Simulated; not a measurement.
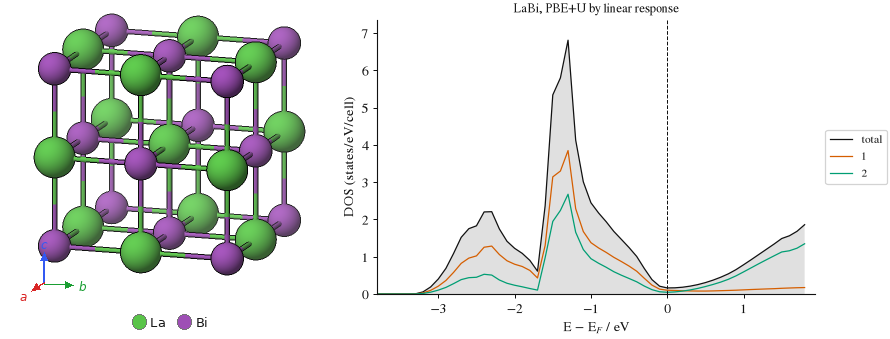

Density of states, beside the structure. Energies are counted from the Fermi level. The partial curves are projected on Löwdin-orthogonalised atomic shells.

Structure: LaBi, space group Fm-3m, 2 atoms in the cell, rocksalt type.

Method: DFT PBE+U by linear response, scalar-relativistic, plane waves, PAW, no spin polarisation, 6×6×6 k mesh, Gaussian smearing of 0.05 eV.

> Assign each number in the legend. The candidates: Bi 6p, La 5d.

1 is Bi 6p; 2 is La 5d.

> What is the density of states at the Fermi level?

It is a metal. The density of states at the Fermi level isn't well fixed here: it changes fast, and within 0.3 eV it runs from 0.16 to 0.68 per eV and cell.

Spin-orbit coupling is left out, which matters for Bi.

Run time: the run behind this (2 atoms in its input) took 7.9 s of wall time on 4 threads of Arm Neoverse V1, with a peak memory of 0.41 GiB. The host was shared with other jobs. The program was a development build.
